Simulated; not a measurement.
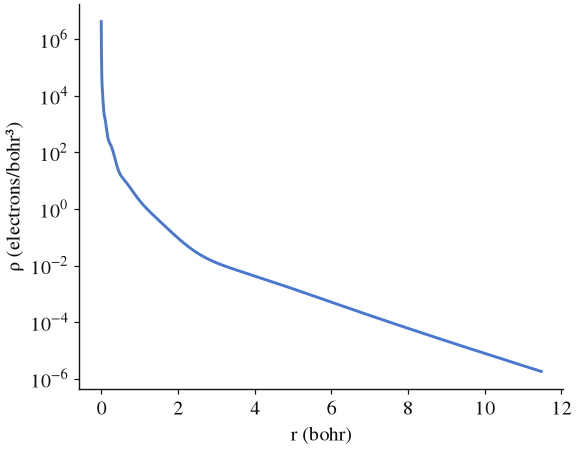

Atomic californium (Cf) in the configuration [Rn] 5f9 7s2 7p1 (5f5/2: 6, 5f7/2: 3, 7p1/2: 1). Computed with the in-house radial solver: Dirac Kohn-Sham, PBE, spin-unpolarised, spherical densities, finite nucleus.

The plot shows the electron density ρ(r) on a logarithmic scale.

Question: Read the plot.

Answer: The density falls from 4.2×10⁶ electrons/bohr³ at the inner end (r = 0.00051 bohr) to 0.001 at r = 5.38 bohr, a common measure of the size of an atom or ion. The highest occupied orbital, 7p1/2 (⟨r⟩ = 4.70 bohr, −2.36 eV), is also the most diffuse and sets the fall-off far out: over the last part drawn ln ρ falls by 1.0 per bohr, against 2√(−2ε) = 0.83 for the pure exponential. The steps in the slope mark the shells; the radial density has its minima at 0.017, 0.067 and 0.19 bohr.

Time and hardware: the run behind this took 0.2 s (wall time) on one thread (processor not recorded).
